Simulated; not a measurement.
## Molecular dynamics of H8SO6 (part 1 of 2)

H8SO6 (disordered cell, 15 atoms in the cell), computed with DFT r2SCAN-D3(BJ), scalar-relativistic, plane waves, PAW, no spin polarisation.

It belongs to a series of runs on one base structure; here: dynamics from the last frame of the run before.

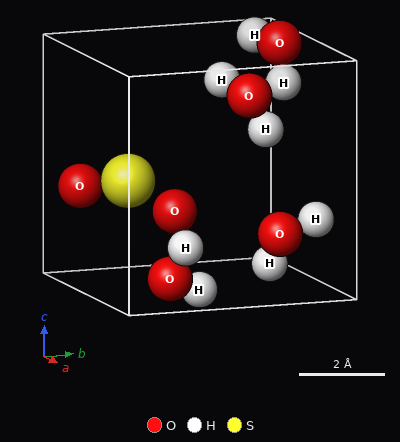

*The input geometry (spheres-only view of the cell of the calculation, seen slightly off an axis).*

Input file
```yaml
accuracy: low
crystal:
  lattice:
    - [5.78896, 0.0, 0.0]
    - [0.0, 5.78896, 0.0]
    - [0.0, 0.0, 5.78896]
  atoms:
    - { symbol: O, position: [0.67454128, 0.65173277, 0.81893117] }
    - { symbol: H, position: [0.51997766, 0.58937284, 0.86250978] }
    - { symbol: H, position: [0.67341183, 0.72403967, 0.6723865] }
    - { symbol: O, position: [0.7720469, 0.26631879, 0.09524852] }
    - { symbol: H, position: [0.71963875, 0.41517564, 0.03109194] }
    - { symbol: H, position: [0.87764178, 0.29484631, 0.24157564] }
    - { symbol: O, position: [0.2912206, 0.9280403, 0.95324742] }
    - { symbol: H, position: [0.33960289, 0.92734052, 0.79531566] }
    - { symbol: H, position: [0.13182009, 0.87815489, 0.960662] }
    - { symbol: O, position: [0.90601023, 0.69997025, 0.27785624] }
    - { symbol: H, position: [0.90701214, 0.8570894, 0.32854978] }
    - { symbol: H, position: [0.83368116, 0.68090482, 0.14311373] }
    - { symbol: S, position: [0.37011301, 0.23321624, 0.4362911] }
    - { symbol: O, position: [0.38355928, 0.43338561, 0.29791703] }
    - { symbol: O, position: [0.14946003, 0.10669693, 0.38426505] }
basis:
  ecutwfc: 500.0
kpoints:
  mp_grid: { grid: [1, 1, 1] }
hamiltonian:
  xc: r2scan
  dispersion: d3bj
scf:
  occupations: { method: fermi_dirac, width: 0.02 }
  lower_state_search: "off"
md:
  timestep: 0.5
  n_steps: 200
  ensemble: nve
  temperature: 1500.0
  initial_velocities: maxwell_boltzmann
  seed: 965214
```

Machine: 1 thread of Intel Xeon (Sapphire Rapids), 16 GiB of memory available, shared host.

Command:
```bash
dft run input.yaml --threads 1 --pin off --max-ram 3072MiB --backend cpu --events-out ev --progress --plain --runs-dir out
```

What the program printed
```
Warning: md: disabling space-group detection — thermal motion breaks the input geometry's symmetry, so no spatial operation reduces the k-mesh or symmetrises the density; time reversal is kept, so that k and −k are solved as one point where they differ and the mesh holds both, and exact exchange and, on two spinor components, a DFT+U term hold to it where the run has them: on two components no moment then forms, and a state that bears one, which a typed moment (crystal.atoms[].spin; refused beside efield: under a hybrid functional) reaches, can lie lower, under hf by electronvolts; crystal.symmetry.detect: false (a key that needs symmetry detection or time reversal refuses this as the deck is read) with time_reversal: false beside it drops time reversal too
Warning: the engine holds no damping parameters fitted to this dispersion correction and functional, so the run takes those fitted to r2scan beside the three-body term, which d3bj leaves out (hamiltonian.dispersion, under Limitations)
settings of this run that can trade accuracy for cost: accuracy: low. Do not mix this run's numbers with those of runs without the same settings; the input reference describes each key
Engine: dft, x86_64-unknown-linux-gnu
Pseudopotentials: kind: paw
Pseudopotential: O, paw, valence charge 6, recommended cutoff 500 eV (meta_gga), O.paw
Pseudopotential: H, paw, valence charge 1, recommended cutoff 500 eV (meta_gga), H.paw
Pseudopotential: S, paw, valence charge 6, recommended cutoff 500 eV (meta_gga), S.paw
Functional definition: r2SCAN
  parameter k0 = 0.174
  parameter k1 = 0.065
  parameter a1 = 4.9479
  exchange = r2scan_x(k0 = k0, k1 = k1, a1 = a1)
  correlation = r2scan_c
Crystal: 15 atoms, lattice volume = 194.000 Å³
Basis set: ecut = 500 eV, 4945 PW (Γ), exchange–correlation on 135×135×135 points (27 copies of the dense FFT grid, shifted against one another)
Bands: 40, of which v1, the nominal top of the filled ones, is band 25 counted from 1 (24 counted from 0)
Symmetry: 1 space group operations
k-points: 1
Non-local potential: O, projectors of the file, l = 0: 2, l = 1: 2, l = 2: 1
Non-local potential: H, projectors of the file, l = 0: 2, l = 1: 1
Non-local potential: S, projectors of the file, l = 0: 2, l = 1: 2, l = 2: 2
PAW form: soft (Blöchl's): semilocal exchange-correlation on the pseudo side does not see the compensation charge
PAW frozen core: O, regenerated for the run's functional (the file was generated under x = pbe(κ = 0.804, μ = 0.2195149727645171), c = pbe(β = 0.06672455060314922))
PAW frozen core: S, regenerated for the run's functional (the file was generated under x = pbe(κ = 0.804, μ = 0.2195149727645171), c = pbe(β = 0.06672455060314922))
PAW one-centre angular grid: O, 302 points (default); XC on 160 Gauss nodes
PAW one-centre angular grid: H, 302 points (default); XC on 160 Gauss nodes
PAW one-centre angular grid: S, 302 points (default); XC on 160 Gauss nodes
Initial density: superposition of atomic densities (neutral atoms: chi_scale 0, normalization atom), corrected by the library's trained network
Initial wavefunctions: pseudopotential atomic-orbital guess
Functional: x = r2scan, c = r2scan; τ floored in thin density (d = 2e-4 eV/Å³)
SCF iter   1: F=-4442.129999 eV  HF=-4442.568951 eV  |F-HF|=4.39e-1  |Δ(HF+E_count)|=         —  Δρ=9.26e-3  dr2=2.73e-1  dr2_τ=9.35e-1  ethr=1.77e-3  ⟨swp⟩=6.0  Hψ=202  notcnv=0  defer=5
preconditioner: auto → Resta (q_TF=auto, 2.176 Å⁻¹)  ε∞=2.2  [insulator: Δε(μ)=2.871 eV  Ē_g=16.799 eV  σ=0.020 eV  W_gap=1.00  n_scr=32 (ndim 8)  ℏωp=18.5 eV  f_vac=0.276  D(μ)=0.00/eV (n_scr^D=0)  ε∞_Penn≈2.2]
SCF iter   2: F=-4442.249922 eV  HF=-4442.281710 eV  |F-HF|=3.18e-2  |Δ(HF+E_count)|=   2.87e-1  Δρ=5.04e-3  dr2=3.98e-2  dr2_τ=5.71e-3  ethr=5.46e-4  ⟨swp⟩=4.0  Hψ=83  notcnv=0  defer=11
SCF iter   3: F=-4442.256994 eV  HF=-4442.261348 eV  |F-HF|=4.35e-3  |Δ(HF+E_count)|=   2.04e-2  Δρ=1.95e-3  dr2=9.85e-3  dr2_τ=9.86e-4  ethr=7.96e-5  ⟨swp⟩=3.0  Hψ=60  notcnv=0
automatic band count: iteration 3 solves 29 bands in place of 40: the levels show a gap, and the empty bands left out lie too high to hold charge; the band table lists the bands solved (type scf.n_extra_bands for more)
SCF iter   4: F=-4442.258184 eV  HF=-4442.261162 eV  |F-HF|=2.98e-3  |Δ(HF+E_count)|=   1.86e-4  Δρ=1.47e-3  dr2=4.35e-3  dr2_τ=5.09e-4  ethr=1.97e-5  ⟨swp⟩=3.0  Hψ=64  notcnv=0
SCF iter   5: F=-4442.260495 eV  HF=-4442.260741 eV  |F-HF|=2.45e-4  |Δ(HF+E_count)|=   4.22e-4  Δρ=6.21e-4  dr2=7.67e-4  dr2_τ=8.48e-5  ethr=8.71e-6  ⟨swp⟩=2.0  Hψ=59  notcnv=0
SCF iter   6: F=-4442.260834 eV  HF=-4442.260822 eV  |F-HF|=1.18e-5  |Δ(HF+E_count)|=   8.19e-5  Δρ=2.28e-4  dr2=9.47e-5  dr2_τ=1.08e-5  ethr=1.53e-6  ⟨swp⟩=2.0  Hψ=43  notcnv=0
SCF iter   7: F=-4442.260866 eV  HF=-4442.260852 eV  |F-HF|=1.38e-5  |Δ(HF+E_count)|=   2.92e-5  Δρ=7.09e-5  dr2=7.90e-6  dr2_τ=1.06e-6  ethr=1.89e-7  ⟨swp⟩=2.0  Hψ=58  notcnv=0
SCF iter   8: F=-4442.260868 eV  HF=-4442.260867 eV  |F-HF|=1.49e-6  |Δ(HF+E_count)|=   1.50e-5  Δρ=2.50e-5  dr2=1.15e-6  dr2_τ=1.56e-7  ethr=1.58e-8  ⟨swp⟩=2.0  Hψ=49  notcnv=0
SCF iter   9: F=-4442.260869 eV  HF=-4442.260868 eV  |F-HF|=1.87e-7  |Δ(HF+E_count)|=   1.70e-6  Δρ=7.70e-6  dr2=1.12e-7  dr2_τ=1.77e-8  ethr=2.30e-9  ⟨swp⟩=2.0  Hψ=49  notcnv=0
SCF iter  10: F=-4442.260869 eV  HF=-4442.260869 eV  |F-HF|=3.39e-8  |Δ(HF+E_count)|=   1.91e-7  Δρ=2.89e-6  dr2=1.39e-8  dr2_τ=1.22e-9  ethr=3.00e-11  ⟨swp⟩=4.0  Hψ=136  notcnv=0
SCF 1 converged in 10 iterations: F = -4442.260869 eV  dr2 = 1.39e-8
  greatest PAW one-centre occupation: 0.897 electrons in one spin orbital (limit 2), on the S atom at site 12 (counted from 0), in its partial waves of l = 0
md step     0: t =     0.00 fs  T =  1500.0 K  F+E_penalty+E_count = -4442.26086866 eV  E_kin = 2.714460 eV  conserved = -4439.54640868 eV  (10 SCF iters)
Initial density: handed on by an earlier stage of this run
Initial wavefunctions: those handed on with the density
iter 1 solved again at ethr=7.09e-5 eV; its pass at ethr=3.10e-3 eV (dr2=3.54e-2 eV) is discarded
SCF iter   1: F=-4441.961722 eV  HF=-4441.978337 eV  |F-HF|=1.66e-2  |Δ(HF+E_count)|=         —  Δρ=6.40e-3  dr2=4.29e-2  dr2_τ=1.80e-2  ethr=7.09e-5  ⟨swp⟩=2.0  Hψ=180  notcnv=0
automatic band count: iteration 1 solves 29 bands in place of 40: the levels show a gap, and the empty bands left out lie too high to hold charge; the band table lists the bands solved (type scf.n_extra_bands for more)
eigensolver tolerance schedule calibrated: the retry pair's looser diagonalisation under-reported the residual by θ = 0.17 (0.11/decade); ethr = c·dr2/N_el runs at the constant in force after the calibration composes with the one it found (an armed cap, an earlier calibration), c = 8.9e-2
preconditioner: auto → Resta (q_TF=auto, 2.176 Å⁻¹)  ε∞=3.1  [insulator: Δε(μ)=1.893 eV  Ē_g=12.612 eV  σ=0.020 eV  W_gap=1.00  n_scr=32 (ndim 8)  ℏωp=18.5 eV  f_vac=0.283  D(μ)=0.00/eV (n_scr^D=0)  ε∞_Penn≈3.1]
SCF iter   2: F=-4441.979260 eV  HF=-4441.978672 eV  |F-HF|=5.88e-4  |Δ(HF+E_count)|=   3.35e-4  Δρ=2.49e-3  dr2=4.09e-3  dr2_τ=1.52e-3  ethr=7.09e-5  ⟨swp⟩=2.0  Hψ=59  notcnv=0
SCF iter   3: F=-4441.979949 eV  HF=-4441.979595 eV  |F-HF|=3.54e-4  |Δ(HF+E_count)|=   9.24e-4  Δρ=1.18e-3  dr2=1.06e-3  dr2_τ=1.38e-4  ethr=7.29e-6  ⟨swp⟩=2.0  Hψ=61  notcnv=0
SCF iter   4: F=-4441.979838 eV  HF=-4441.980166 eV  |F-HF|=3.28e-4  |Δ(HF+E_count)|=   5.71e-4  Δρ=5.01e-4  dr2=4.62e-4  dr2_τ=5.38e-5  ethr=1.89e-6  ⟨swp⟩=2.0  Hψ=60  notcnv=0
SCF iter   5: F=-4441.980109 eV  HF=-4441.980110 eV  |F-HF|=4.96e-7  |Δ(HF+E_count)|=   5.62e-5  Δρ=1.40e-4  dr2=5.01e-5  dr2_τ=3.71e-6  ethr=8.24e-7  ⟨swp⟩=2.0  Hψ=45  notcnv=0
SCF iter   6: F=-4441.980129 eV  HF=-4441.980130 eV  |F-HF|=1.38e-6  |Δ(HF+E_count)|=   2.00e-5  Δρ=7.02e-5  dr2=1.06e-5  dr2_τ=1.21e-6  ethr=8.93e-8  ⟨swp⟩=2.0  Hψ=51  notcnv=0
SCF iter   7: F=-4441.980126 eV  HF=-4441.980125 eV  |F-HF|=9.39e-7  |Δ(HF+E_count)|=   5.08e-6  Δρ=2.36e-5  dr2=9.39e-7  dr2_τ=8.28e-8  ethr=1.88e-8  ⟨swp⟩=2.0  Hψ=49  notcnv=0
[...]
  greatest PAW one-centre occupation: 0.898 electrons in one spin orbital (limit 2), on the S atom at site 12 (counted from 0), in its partial waves of l = 0
md step     1: t =     0.50 fs  T =  1347.7 K  F+E_penalty+E_count = -4441.98012605 eV  E_kin = 2.438868 eV  conserved = -4439.54125761 eV  (10 SCF iters)
[... from here on the SCF iterations and repeated set-up lines of each step are left out, up to the last step ...]
md step     2: t =     1.00 fs  T =  1186.0 K  F+E_penalty+E_count = -4441.68188403 eV  E_kin = 2.146152 eV  conserved = -4439.53573181 eV  (10 SCF iters)
md step     3: t =     1.50 fs  T =  1060.3 K  F+E_penalty+E_count = -4441.44969216 eV  E_kin = 1.918718 eV  conserved = -4439.53097383 eV  (10 SCF iters)
md step     4: t =     2.00 fs  T =  1007.8 K  F+E_penalty+E_count = -4441.35313491 eV  E_kin = 1.823683 eV  conserved = -4439.52945165 eV  (9 SCF iters)
md step     5: t =     2.50 fs  T =  1039.8 K  F+E_penalty+E_count = -4441.41337011 eV  E_kin = 1.881648 eV  conserved = -4439.53172226 eV  (6 SCF iters)
md step     6: t =     3.00 fs  T =  1137.6 K  F+E_penalty+E_count = -4441.59472310 eV  E_kin = 2.058594 eV  conserved = -4439.53612912 eV  (6 SCF iters)
md step     7: t =     3.50 fs  T =  1263.5 K  F+E_penalty+E_count = -4441.82770189 eV  E_kin = 2.286419 eV  conserved = -4439.54128333 eV  (5 SCF iters)
md step     8: t =     4.00 fs  T =  1372.9 K  F+E_penalty+E_count = -4442.03133984 eV  E_kin = 2.484409 eV  conserved = -4439.54693110 eV  (5 SCF iters)
md step     9: t =     4.50 fs  T =  1420.3 K  F+E_penalty+E_count = -4442.12234591 eV  E_kin = 2.570213 eV  conserved = -4439.55213299 eV  (5 SCF iters)
md step    10: t =     5.00 fs  T =  1372.0 K  F+E_penalty+E_count = -4442.03569721 eV  E_kin = 2.482906 eV  conserved = -4439.55279130 eV  (9 SCF iters)
md step    11: t =     5.50 fs  T =  1240.3 K  F+E_penalty+E_count = -4441.78758656 eV  E_kin = 2.244529 eV  conserved = -4439.54305723 eV  (5 SCF iters)
md step    12: t =     6.00 fs  T =  1117.1 K  F+E_penalty+E_count = -4441.54774325 eV  E_kin = 2.021497 eV  conserved = -4439.52624581 eV  (7 SCF iters)
md step    13: t =     6.50 fs  T =  1131.2 K  F+E_penalty+E_count = -4441.56837744 eV  E_kin = 2.047083 eV  conserved = -4439.52129409 eV  (6 SCF iters)
md step    14: t =     7.00 fs  T =  1316.6 K  F+E_penalty+E_count = -4441.91942780 eV  E_kin = 2.382634 eV  conserved = -4439.53679373 eV  (5 SCF iters)
md step    15: t =     7.50 fs  T =  1560.1 K  F+E_penalty+E_count = -4442.37813569 eV  E_kin = 2.823278 eV  conserved = -4439.55485810 eV  (6 SCF iters)
md step    16: t =     8.00 fs  T =  1717.1 K  F+E_penalty+E_count = -4442.66765577 eV  E_kin = 3.107371 eV  conserved = -4439.56028481 eV  (6 SCF iters)
md step    17: t =     8.50 fs  T =  1728.0 K  F+E_penalty+E_count = -4442.68210931 eV  E_kin = 3.127102 eV  conserved = -4439.55500728 eV  (6 SCF iters)
md step    18: t =     9.00 fs  T =  1620.8 K  F+E_penalty+E_count = -4442.47965618 eV  E_kin = 2.933116 eV  conserved = -4439.54653990 eV  (6 SCF iters)
md step    19: t =     9.50 fs  T =  1458.2 K  F+E_penalty+E_count = -4442.17817620 eV  E_kin = 2.638789 eV  conserved = -4439.53938694 eV  (6 SCF iters)
md step    20: t =    10.00 fs  T =  1298.1 K  F+E_penalty+E_count = -4441.88377167 eV  E_kin = 2.349138 eV  conserved = -4439.53463335 eV  (10 SCF iters)
md step    21: t =    10.50 fs  T =  1180.4 K  F+E_penalty+E_count = -4441.66833326 eV  E_kin = 2.136017 eV  conserved = -4439.53231622 eV  (5 SCF iters)
md step    22: t =    11.00 fs  T =  1124.0 K  F+E_penalty+E_count = -4441.56639982 eV  E_kin = 2.034075 eV  conserved = -4439.53232527 eV  (5 SCF iters)
md step    23: t =    11.50 fs  T =  1128.9 K  F+E_penalty+E_count = -4441.57698851 eV  E_kin = 2.042986 eV  conserved = -4439.53400267 eV  (5 SCF iters)
md step    24: t =    12.00 fs  T =  1180.8 K  F+E_penalty+E_count = -4441.67323946 eV  E_kin = 2.136738 eV  conserved = -4439.53650189 eV  (6 SCF iters)
md step    25: t =    12.50 fs  T =  1257.4 K  F+E_penalty+E_count = -4441.81497308 eV  E_kin = 2.275391 eV  conserved = -4439.53958183 eV  (6 SCF iters)
md step    26: t =    13.00 fs  T =  1331.7 K  F+E_penalty+E_count = -4441.95358262 eV  E_kin = 2.409948 eV  conserved = -4439.54363482 eV  (5 SCF iters)
md step    27: t =    13.50 fs  T =  1370.6 K  F+E_penalty+E_count = -4442.02901624 eV  E_kin = 2.480314 eV  conserved = -4439.54870258 eV  (5 SCF iters)
md step    28: t =    14.00 fs  T =  1337.8 K  F+E_penalty+E_count = -4441.97373694 eV  E_kin = 2.421012 eV  conserved = -4439.55272526 eV  (5 SCF iters)
md step    29: t =    14.50 fs  T =  1214.7 K  F+E_penalty+E_count = -4441.74843705 eV  E_kin = 2.198084 eV  conserved = -4439.55035354 eV  (6 SCF iters)
md step    30: t =    15.00 fs  T =  1040.3 K  F+E_penalty+E_count = -4441.41955841 eV  E_kin = 1.882494 eV  conserved = -4439.53706419 eV  (10 SCF iters)
md step    31: t =    15.50 fs  T =   931.4 K  F+E_penalty+E_count = -4441.20681335 eV  E_kin = 1.685454 eV  conserved = -4439.52135967 eV  (6 SCF iters)
md step    32: t =    16.00 fs  T =  1004.6 K  F+E_penalty+E_count = -4441.34128630 eV  E_kin = 1.818015 eV  conserved = -4439.52327134 eV  (5 SCF iters)
md step    33: t =    16.50 fs  T =  1243.6 K  F+E_penalty+E_count = -4441.79329622 eV  E_kin = 2.250384 eV  conserved = -4439.54291178 eV  (6 SCF iters)
md step    34: t =    17.00 fs  T =  1501.1 K  F+E_penalty+E_count = -4442.27481023 eV  E_kin = 2.716448 eV  conserved = -4439.55836205 eV  (6 SCF iters)
md step    35: t =    17.50 fs  T =  1645.4 K  F+E_penalty+E_count = -4442.53714996 eV  E_kin = 2.977633 eV  conserved = -4439.55951650 eV  (6 SCF iters)
md step    36: t =    18.00 fs  T =  1646.6 K  F+E_penalty+E_count = -4442.53243308 eV  E_kin = 2.979841 eV  conserved = -4439.55259216 eV  (6 SCF iters)
md step    37: t =    18.50 fs  T =  1546.7 K  F+E_penalty+E_count = -4442.34366719 eV  E_kin = 2.798899 eV  conserved = -4439.54476794 eV  (6 SCF iters)
md step    38: t =    19.00 fs  T =  1404.9 K  F+E_penalty+E_count = -4442.08066992 eV  E_kin = 2.542414 eV  conserved = -4439.53825584 eV  (7 SCF iters)
md step    39: t =    19.50 fs  T =  1273.9 K  F+E_penalty+E_count = -4441.83878171 eV  E_kin = 2.305263 eV  conserved = -4439.53351875 eV  (6 SCF iters)
md step    40: t =    20.00 fs  T =  1190.9 K  F+E_penalty+E_count = -4441.68672316 eV  E_kin = 2.155118 eV  conserved = -4439.53160534 eV  (9 SCF iters)
md step    41: t =    20.50 fs  T =  1170.8 K  F+E_penalty+E_count = -4441.65154731 eV  E_kin = 2.118807 eV  conserved = -4439.53274055 eV  (5 SCF iters)
md step    42: t =    21.00 fs  T =  1204.9 K  F+E_penalty+E_count = -4441.71584775 eV  E_kin = 2.180364 eV  conserved = -4439.53548363 eV  (5 SCF iters)
md step    43: t =    21.50 fs  T =  1270.7 K  F+E_penalty+E_count = -4441.83781727 eV  E_kin = 2.299574 eV  conserved = -4439.53824350 eV  (6 SCF iters)
md step    44: t =    22.00 fs  T =  1344.9 K  F+E_penalty+E_count = -4441.97449353 eV  E_kin = 2.433797 eV  conserved = -4439.54069661 eV  (7 SCF iters)
md step    45: t =    22.50 fs  T =  1406.1 K  F+E_penalty+E_count = -4442.08813381 eV  E_kin = 2.544460 eV  conserved = -4439.54367374 eV  (5 SCF iters)
md step    46: t =    23.00 fs  T =  1430.4 K  F+E_penalty+E_count = -4442.13655519 eV  E_kin = 2.588571 eV  conserved = -4439.54798374 eV  (5 SCF iters)
md step    47: t =    23.50 fs  T =  1388.8 K  F+E_penalty+E_count = -4442.06547390 eV  E_kin = 2.513245 eV  conserved = -4439.55222889 eV  (6 SCF iters)
md step    48: t =    24.00 fs  T =  1262.6 K  F+E_penalty+E_count = -4441.83537488 eV  E_kin = 2.284901 eV  conserved = -4439.55047426 eV  (6 SCF iters)
md step    49: t =    24.50 fs  T =  1089.0 K  F+E_penalty+E_count = -4441.50757659 eV  E_kin = 1.970716 eV  conserved = -4439.53686075 eV  (7 SCF iters)
md step    50: t =    25.00 fs  T =   985.3 K  F+E_penalty+E_count = -4441.30513116 eV  E_kin = 1.783029 eV  conserved = -4439.52210169 eV  (9 SCF iters)
md step    51: t =    25.50 fs  T =  1056.1 K  F+E_penalty+E_count = -4441.43957842 eV  E_kin = 1.911207 eV  conserved = -4439.52837154 eV  (5 SCF iters)
md step    52: t =    26.00 fs  T =  1254.9 K  F+E_penalty+E_count = -4441.81986800 eV  E_kin = 2.270844 eV  conserved = -4439.54902434 eV  (7 SCF iters)
md step    53: t =    26.50 fs  T =  1426.5 K  F+E_penalty+E_count = -4442.14087676 eV  E_kin = 2.581500 eV  conserved = -4439.55937658 eV  (6 SCF iters)
md step    54: t =    27.00 fs  T =  1473.3 K  F+E_penalty+E_count = -4442.22105826 eV  E_kin = 2.666226 eV  conserved = -4439.55483211 eV  (5 SCF iters)
```
